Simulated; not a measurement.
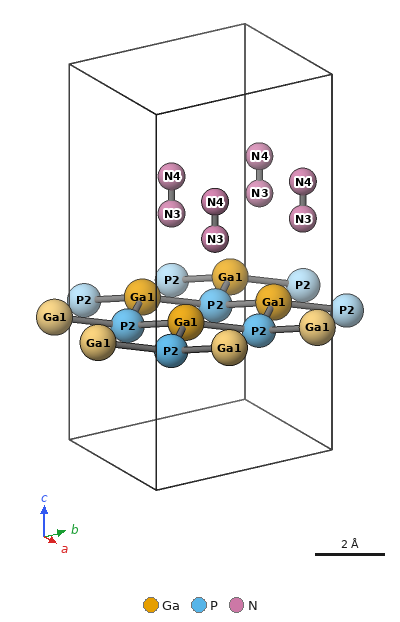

Figure 1. The input geometry (ball-and-stick view of the 2 × 2 repeat of the cell, with the vacuum cut short, seen slightly off an axis; neighbours outside the cell are drawn fainter; atoms are numbered from 1 in the order of the input). An atom can appear more than once, as a periodic image.

## Geometry relaxation of GaPN2 (part 1 of 2)

System: GaPN2 (slab, 4 atoms in the cell).
Method: DFT PBE+D3(BJ), scalar-relativistic, plane waves, PAW, PAW set soft_1, no spin polarisation.

The input holds or restrains some coordinates. Forces given for the steps count only the free coordinates. Figures and captions count atoms from 1; the log counts them from 0 in places.

What the program printed
```
Engine: dft, aarch64-unknown-linux-gnu
Pseudopotentials: kind: paw
Pseudopotential: Ga, paw, valence charge 13, recommended cutoff 420 eV (normal), [file]
Pseudopotential: P, paw, valence charge 5, recommended cutoff 420 eV (normal), [file]
Pseudopotential: N, paw, valence charge 5, recommended cutoff 420 eV (normal), [file]
Functional definition: PBE
  parameter kappa = 0.804
  parameter beta = 0.06672455060314922
  exchange = pbe_x(kappa = kappa, mu = beta*pi^2/3)
  correlation = pbe_c(beta = beta)
Crystal: 4 atoms, lattice volume = 221.734 Å³
Basis set: ecut = 420 eV, 4365 PW (Γ), exchange–correlation on 54×54×240 points (8 copies of the dense FFT grid, shifted against one another)
Bands: 18, of which v1, the nominal top of the filled ones, is band 14 counted from 1 (13 counted from 0)
Symmetry: 2 space group operations
Space group: Cm (ITA 8), of the structure as read, at distance tolerance 6.1e-5 Å
k-points: 25 of 81 (time reversal used)
Non-local potential: Ga, projectors of the file, l = 0: 2, l = 1: 2, l = 2: 3, l = 3: 1
Non-local potential: P, projectors of the file, l = 0: 2, l = 1: 2, l = 2: 1
Non-local potential: N, projectors of the file, l = 0: 2, l = 1: 2, l = 2: 1
PAW form: soft (Blöchl's): semilocal exchange-correlation on the pseudo side does not see the compensation charge
PAW one-centre angular grid: Ga, 590 points (default); XC on 64 Gauss nodes
PAW one-centre angular grid: P, 110 points (default); XC on 64 Gauss nodes
PAW one-centre angular grid: N, 110 points (default); XC on 64 Gauss nodes
Initial density: superposition of atomic densities (neutral atoms: chi_scale 0, normalization atom)
Initial wavefunctions: pseudopotential atomic-orbital guess
Functional: x = pbe(κ = 0.804, μ = 0.2195149727645171), c = pbe(β = 0.06672455060314922)
SCF iter   1: F=—  HF=-5308.284085 eV  |F-HF|=—  |Δ(HF+E_count)|=         —  Δρ=4.69e-2  dr2=3.79e0  ethr=3.10e-3  p=-0.000 e·Å  D=-4.17e-6 V/Å  ΔV_dip=0.00 eV  dr2_dipole=6.75e-2  V_vac-E_F(+/−)=6.05/6.05 eV  ⟨swp⟩=7.6  Hψ=2977  notcnv=0
efield: sawtooth ramp at fractional position 0.8364 (placed from the atoms, in the widest stretch of the axis that holds none; the zero of the levels goes with the place), width 0.0400; the density the first Hamiltonian is built on has a dipole p = -0.000 e·Å; the dipole correction subtracts the counter field D = -4.17e-6 V/Å, which shifts the + side's vacuum level by +0.00 eV against the − side's; the planar-averaged density in the ramp window peaks in size at 5.9e-6 e/Å³
preconditioner: auto → Resta (q_TF=auto, 1.932 Å⁻¹)  ε∞=2.1  [insulator: Δε(μ)=2.064 eV  Ē_g=11.994 eV  σ=0.050 eV  W_gap=1.00  n_scr=28 (ndim 8)  ℏωp=12.7 eV  f_vac=0.565  D(μ)=0.00/eV (n_scr^D=0)  ε∞_Penn≈2.1  vacuum switching on, ρ_ref=1.0e-2 e/Å³]
SCF iter   2: F=—  HF=-5307.153953 eV  |F-HF|=—  |Δ(HF+E_count)|=    1.13e0  Δρ=2.03e-2  dr2=4.91e-1  ethr=3.10e-3  p=0.101 e·Å  D=8.26e-2 V/Å  ΔV_dip=-1.40 eV  dr2_dipole=1.34e-2  V_vac-E_F(+/−)=4.42/5.82 eV  ⟨swp⟩=3.0  Hψ=1199  notcnv=0
SCF iter   3: F=—  HF=-5307.058944 eV  |F-HF|=—  |Δ(HF+E_count)|=   9.50e-2  Δρ=7.33e-3  dr2=1.42e-1  ethr=1.75e-3  p=0.028 e·Å  D=2.28e-2 V/Å  ΔV_dip=-0.39 eV  dr2_dipole=2.63e-2  V_vac-E_F(+/−)=4.61/5.00 eV  ⟨swp⟩=3.0  Hψ=994  notcnv=0
SCF iter   4: F=—  HF=-5307.027370 eV  |F-HF|=—  |Δ(HF+E_count)|=   3.16e-2  Δρ=3.42e-3  dr2=2.46e-2  ethr=5.07e-4  p=0.081 e·Å  D=6.61e-2 V/Å  ΔV_dip=-1.12 eV  dr2_dipole=1.99e-3  V_vac-E_F(+/−)=4.11/5.24 eV  ⟨swp⟩=4.0  Hψ=1179  notcnv=0
SCF iter   5: F=—  HF=-5307.026026 eV  |F-HF|=—  |Δ(HF+E_count)|=   1.34e-3  Δρ=2.21e-3  dr2=1.27e-2  ethr=8.80e-5  p=0.068 e·Å  D=5.52e-2 V/Å  ΔV_dip=-0.94 eV  dr2_dipole=1.08e-4  V_vac-E_F(+/−)=4.24/5.17 eV  ⟨swp⟩=2.1  Hψ=892  notcnv=0
SCF iter   6: F=—  HF=-5307.024094 eV  |F-HF|=—  |Δ(HF+E_count)|=   1.93e-3  Δρ=4.65e-4  dr2=4.70e-4  ethr=4.52e-5  p=0.068 e·Å  D=5.56e-2 V/Å  ΔV_dip=-0.95 eV  dr2_dipole=5.62e-7  V_vac-E_F(+/−)=4.20/5.15 eV  ⟨swp⟩=2.0  Hψ=579  notcnv=0
SCF iter   7: F=—  HF=-5307.024185 eV  |F-HF|=—  |Δ(HF+E_count)|=   9.13e-5  Δρ=1.05e-4  dr2=2.30e-5  ethr=1.68e-6  p=0.068 e·Å  D=5.51e-2 V/Å  ΔV_dip=-0.94 eV  dr2_dipole=5.12e-7  V_vac-E_F(+/−)=4.20/5.14 eV  ⟨swp⟩=3.0  Hψ=765  notcnv=0
SCF iter   8: F=-5307.024189 eV  HF=-5307.024190 eV  |F-HF|=7.79e-7  |Δ(HF+E_count)|=   4.35e-6  Δρ=2.27e-5  dr2=1.38e-6  ethr=5.58e-8  p=0.067 e·Å  D=5.46e-2 V/Å  ΔV_dip=-0.93 eV  dr2_dipole=4.47e-8  V_vac-E_F(+/−)=4.20/5.13 eV  ⟨swp⟩=8.8  Hψ=2516  notcnv=0
SCF 1 converged in 8 iterations: F = -5307.024189 eV  dr2 = 1.38e-6
  greatest PAW one-centre occupation: 0.995 electrons in one spin orbital (limit 2), on the Ga atom at site 0 (counted from 0), in its partial waves of l = 2
relax step   1: F+E_penalty+E_count = -5307.02418885 eV  Δ(F+E_penalty+E_count) = +0.000e0 eV  max|allowed force component| = 6.407e-1 eV/Å  Δτ_max = 0.0000 Å  (8 SCF iters, dr2 threshold 1.56e-5 eV, accepted)
Initial density: handed on by an earlier stage of this run
Initial wavefunctions: those handed on with the density
iter 1 solved again at ethr=1.89e-3 eV; its pass at ethr=3.10e-3 eV (dr2=5.28e-1 eV) is discarded
SCF iter   1: F=—  HF=-5307.097857 eV  |F-HF|=—  |Δ(HF+E_count)|=         —  Δρ=3.27e-2  dr2=5.36e-1  ethr=1.89e-3  p=0.067 e·Å  D=5.46e-2 V/Å  ΔV_dip=-0.93 eV  dr2_dipole=4.11e-3  V_vac-E_F(+/−)=4.12/5.05 eV  ⟨swp⟩=1.0  Hψ=2617  notcnv=0
efield: sawtooth ramp at fractional position 0.8364 (handed on by an earlier solve), width 0.0400; the density the first Hamiltonian is built on has a dipole p = 0.067 e·Å; the dipole correction subtracts the counter field D = 5.46e-2 V/Å, which shifts the + side's vacuum level by -0.93 eV against the − side's; the planar-averaged density in the ramp window peaks in size at 5.2e-6 e/Å³
preconditioner: auto → Resta (q_TF=auto, 1.932 Å⁻¹)  ε∞=2.1  [insulator: Δε(μ)=1.569 eV  Ē_g=12.157 eV  σ=0.050 eV  W_gap=1.00  n_scr=28 (ndim 8)  ℏωp=12.7 eV  f_vac=0.580  D(μ)=0.00/eV (n_scr^D=0)  ε∞_Penn≈2.1  vacuum switching on, ρ_ref=1.1e-2 e/Å³]
SCF iter   2: F=—  HF=-5307.094063 eV  |F-HF|=—  |Δ(HF+E_count)|=   3.79e-3  Δρ=1.65e-2  dr2=2.31e-1  ethr=1.89e-3  p=0.038 e·Å  D=3.07e-2 V/Å  ΔV_dip=-0.52 eV  dr2_dipole=8.61e-3  V_vac-E_F(+/−)=4.47/5.00 eV  ⟨swp⟩=2.0  Hψ=967  notcnv=0
SCF iter   3: F=—  HF=-5307.092826 eV  |F-HF|=—  |Δ(HF+E_count)|=   1.24e-3  Δρ=1.05e-2  dr2=1.58e-1  ethr=8.26e-4  p=0.080 e·Å  D=6.51e-2 V/Å  ΔV_dip=-1.11 eV  dr2_dipole=7.22e-3  V_vac-E_F(+/−)=4.00/5.10 eV  ⟨swp⟩=2.2  Hψ=1078  notcnv=0
SCF iter   4: F=—  HF=-5307.069241 eV  |F-HF|=—  |Δ(HF+E_count)|=   2.36e-2  Δρ=7.06e-4  dr2=4.21e-4  ethr=5.63e-4  p=0.062 e·Å  D=5.09e-2 V/Å  ΔV_dip=-0.86 eV  dr2_dipole=1.83e-5  V_vac-E_F(+/−)=4.18/5.05 eV  ⟨swp⟩=2.0  Hψ=983  notcnv=0
SCF iter   5: F=—  HF=-5307.069319 eV  |F-HF|=—  |Δ(HF+E_count)|=   7.82e-5  Δρ=2.03e-4  dr2=9.77e-5  ethr=1.50e-6  p=0.065 e·Å  D=5.30e-2 V/Å  ΔV_dip=-0.90 eV  dr2_dipole=1.00e-5  V_vac-E_F(+/−)=4.16/5.06 eV  ⟨swp⟩=2.0  Hψ=585  notcnv=0
SCF iter   6: F=-5307.069309 eV  HF=-5307.069314 eV  |F-HF|=5.15e-6  |Δ(HF+E_count)|=   5.12e-6  Δρ=5.88e-5  dr2=8.38e-6  ethr=9.16e-8  p=0.064 e·Å  D=5.21e-2 V/Å  ΔV_dip=-0.89 eV  dr2_dipole=1.45e-6  V_vac-E_F(+/−)=4.16/5.05 eV  ⟨swp⟩=8.7  Hψ=2308  notcnv=0
SCF 2 converged in 6 iterations: F = -5307.069309 eV  dr2 = 8.38e-6
relax step   2: F+E_penalty+E_count = -5307.06930903 eV  Δ(F+E_penalty+E_count) = -4.512e-2 eV  max|allowed force component| = 2.094e-1 eV/Å  Δτ_max = 0.1950 Å  (6 SCF iters, dr2 threshold 2.57e-5 eV, accepted)
iter 1 solved again at ethr=1.90e-3 eV; its pass at ethr=3.10e-3 eV (dr2=5.32e-1 eV) is discarded
SCF iter   1: F=—  HF=-5307.124532 eV  |F-HF|=—  |Δ(HF+E_count)|=         —  Δρ=3.29e-2  dr2=5.40e-1  ethr=1.90e-3  p=0.064 e·Å  D=5.21e-2 V/Å  ΔV_dip=-0.89 eV  dr2_dipole=3.72e-3  V_vac-E_F(+/−)=4.08/4.97 eV  ⟨swp⟩=1.0  Hψ=2483  notcnv=0
efield: sawtooth ramp at fractional position 0.8364 (handed on by an earlier solve), width 0.0400; the density the first Hamiltonian is built on has a dipole p = 0.064 e·Å; the dipole correction subtracts the counter field D = 5.21e-2 V/Å, which shifts the + side's vacuum level by -0.89 eV against the − side's; the planar-averaged density in the ramp window peaks in size at 4.8e-6 e/Å³
preconditioner: auto → Resta (q_TF=auto, 1.932 Å⁻¹)  ε∞=2.1  [insulator: Δε(μ)=1.669 eV  Ē_g=12.139 eV  σ=0.050 eV  W_gap=1.00  n_scr=28 (ndim 8)  ℏωp=12.7 eV  f_vac=0.573  D(μ)=0.00/eV (n_scr^D=0)  ε∞_Penn≈2.1  vacuum switching on, ρ_ref=1.1e-2 e/Å³]
SCF iter   2: F=—  HF=-5307.118560 eV  |F-HF|=—  |Δ(HF+E_count)|=   5.97e-3  Δρ=1.66e-2  dr2=2.31e-1  ethr=1.90e-3  p=0.036 e·Å  D=2.91e-2 V/Å  ΔV_dip=-0.50 eV  dr2_dipole=8.00e-3  V_vac-E_F(+/−)=4.43/4.92 eV  ⟨swp⟩=2.0  Hψ=938  notcnv=0
SCF iter   3: F=—  HF=-5307.117364 eV  |F-HF|=—  |Δ(HF+E_count)|=   1.20e-3  Δρ=1.06e-2  dr2=1.61e-1  ethr=8.24e-4  p=0.077 e·Å  D=6.30e-2 V/Å  ΔV_dip=-1.07 eV  dr2_dipole=6.48e-3  V_vac-E_F(+/−)=3.95/5.02 eV  ⟨swp⟩=2.4  Hψ=1071  notcnv=0
SCF iter   4: F=—  HF=-5307.092960 eV  |F-HF|=—  |Δ(HF+E_count)|=   2.44e-2  Δρ=6.90e-4  dr2=3.82e-4  ethr=5.76e-4  p=0.061 e·Å  D=4.99e-2 V/Å  ΔV_dip=-0.85 eV  dr2_dipole=8.22e-6  V_vac-E_F(+/−)=4.13/4.97 eV  ⟨swp⟩=2.1  Hψ=1025  notcnv=0
SCF iter   5: F=—  HF=-5307.093035 eV  |F-HF|=—  |Δ(HF+E_count)|=   7.44e-5  Δρ=1.53e-4  dr2=6.22e-5  ethr=1.37e-6  p=0.063 e·Å  D=5.15e-2 V/Å  ΔV_dip=-0.88 eV  dr2_dipole=6.04e-6  V_vac-E_F(+/−)=4.11/4.98 eV  ⟨swp⟩=2.0  Hψ=579  notcnv=0
SCF iter   6: F=—  HF=-5307.093033 eV  |F-HF|=—  |Δ(HF+E_count)|=   2.23e-6  Δρ=4.21e-5  dr2=8.10e-6  ethr=2.22e-7  p=0.062 e·Å  D=5.08e-2 V/Å  ΔV_dip=-0.86 eV  dr2_dipole=1.58e-6  V_vac-E_F(+/−)=4.11/4.97 eV  ⟨swp⟩=2.7  Hψ=633  notcnv=0
SCF iter   7: F=-5307.093032 eV  HF=-5307.093031 eV  |F-HF|=1.74e-7  |Δ(HF+E_count)|=   1.09e-6  Δρ=1.68e-5  dr2=3.79e-7  ethr=9.79e-9  p=0.063 e·Å  D=5.12e-2 V/Å  ΔV_dip=-0.87 eV  dr2_dipole=1.50e-9  V_vac-E_F(+/−)=4.11/4.98 eV  ⟨swp⟩=7.7  Hψ=2170  notcnv=0
SCF 3 converged in 7 iterations: F = -5307.093032 eV  dr2 = 3.79e-7
relax step   3: F+E_penalty+E_count = -5307.09303166 eV  Δ(F+E_penalty+E_count) = -2.372e-2 eV  max|allowed force component| = 1.425e-1 eV/Å  Δτ_max = 0.1949 Å  (7 SCF iters, dr2 threshold 2.74e-6 eV, accepted)
iter 1 solved again at ethr=1.91e-3 eV; its pass at ethr=3.10e-3 eV (dr2=5.36e-1 eV) is discarded
SCF iter   1: F=—  HF=-5307.137613 eV  |F-HF|=—  |Δ(HF+E_count)|=         —  Δρ=3.30e-2  dr2=5.44e-1  ethr=1.91e-3  p=0.063 e·Å  D=5.12e-2 V/Å  ΔV_dip=-0.87 eV  dr2_dipole=3.78e-3  V_vac-E_F(+/−)=4.03/4.90 eV  ⟨swp⟩=1.0  Hψ=2510  notcnv=0
efield: sawtooth ramp at fractional position 0.8364 (handed on by an earlier solve), width 0.0400; the density the first Hamiltonian is built on has a dipole p = 0.063 e·Å; the dipole correction subtracts the counter field D = 5.12e-2 V/Å, which shifts the + side's vacuum level by -0.87 eV against the − side's; the planar-averaged density in the ramp window peaks in size at 6.3e-6 e/Å³
preconditioner: auto → Resta (q_TF=auto, 1.932 Å⁻¹)  ε∞=2.1  [insulator: Δε(μ)=1.762 eV  Ē_g=12.131 eV  σ=0.050 eV  W_gap=1.00  n_scr=28 (ndim 8)  ℏωp=12.7 eV  f_vac=0.568  D(μ)=0.00/eV (n_scr^D=0)  ε∞_Penn≈2.1  vacuum switching on, ρ_ref=1.1e-2 e/Å³]
SCF iter   2: F=—  HF=-5307.128444 eV  |F-HF|=—  |Δ(HF+E_count)|=   9.17e-3  Δρ=1.66e-2  dr2=2.32e-1  ethr=1.91e-3  p=0.034 e·Å  D=2.78e-2 V/Å  ΔV_dip=-0.47 eV  dr2_dipole=7.73e-3  V_vac-E_F(+/−)=4.41/4.88 eV  ⟨swp⟩=2.0  Hψ=937  notcnv=0
SCF iter   3: F=—  HF=-5307.126951 eV  |F-HF|=—  |Δ(HF+E_count)|=   1.49e-3  Δρ=1.06e-2  dr2=1.59e-1  ethr=8.30e-4  p=0.075 e·Å  D=6.12e-2 V/Å  ΔV_dip=-1.04 eV  dr2_dipole=5.83e-3  V_vac-E_F(+/−)=3.91/4.95 eV  ⟨swp⟩=2.4  Hψ=1091  notcnv=0
SCF iter   4: F=—  HF=-5307.103126 eV  |F-HF|=—  |Δ(HF+E_count)|=   2.38e-2  Δρ=6.85e-4  dr2=3.68e-4  ethr=5.67e-4  p=0.060 e·Å  D=4.88e-2 V/Å  ΔV_dip=-0.83 eV  dr2_dipole=4.40e-6  V_vac-E_F(+/−)=4.08/4.91 eV  ⟨swp⟩=2.1  Hψ=975  notcnv=0
SCF iter   5: F=—  HF=-5307.103215 eV  |F-HF|=—  |Δ(HF+E_count)|=   8.90e-5  Δρ=1.24e-4  dr2=2.89e-5  ethr=1.31e-6  p=0.061 e·Å  D=5.01e-2 V/Å  ΔV_dip=-0.85 eV  dr2_dipole=1.37e-6  V_vac-E_F(+/−)=4.06/4.91 eV  ⟨swp⟩=2.0  Hψ=554  notcnv=0
SCF iter   6: F=—  HF=-5307.103216 eV  |F-HF|=—  |Δ(HF+E_count)|=   1.20e-6  Δρ=3.42e-5  dr2=5.06e-6  ethr=1.03e-7  p=0.061 e·Å  D=4.97e-2 V/Å  ΔV_dip=-0.84 eV  dr2_dipole=9.44e-7  V_vac-E_F(+/−)=4.06/4.91 eV  ⟨swp⟩=2.0  Hψ=547  notcnv=0
SCF iter   7: F=-5307.103215 eV  HF=-5307.103215 eV  |F-HF|=2.19e-8  |Δ(HF+E_count)|=   7.26e-7  Δρ=1.70e-5  dr2=4.39e-7  ethr=7.75e-9  p=0.061 e·Å  D=5.00e-2 V/Å  ΔV_dip=-0.85 eV  dr2_dipole=7.82e-9  V_vac-E_F(+/−)=4.06/4.91 eV  ⟨swp⟩=7.7  Hψ=2162  notcnv=0
SCF 4 converged in 7 iterations: F = -5307.103215 eV  dr2 = 4.39e-7
relax step   4: F+E_penalty+E_count = -5307.10321519 eV  Δ(F+E_penalty+E_count) = -1.018e-2 eV  max|allowed force component| = 2.939e-2 eV/Å  Δτ_max = 0.1949 Å  (7 SCF iters, dr2 threshold 2.17e-6 eV, accepted)
iter 1 solved again at ethr=7.05e-4 eV; its pass at ethr=3.10e-3 eV (dr2=1.97e-1 eV) is discarded
```

The PBE+D3(BJ) relaxation behind this (4 atoms in its input) needed 57 s of wall time on one thread of Arm Neoverse V2, with a peak memory of 0.43 GiB. The command was `dft run input.yaml --threads 1 --pin off --max-ram 3072MiB --backend cpu --events-out ev --progress --plain --runs-dir out`. The host was shared with other jobs. The program was a development build.
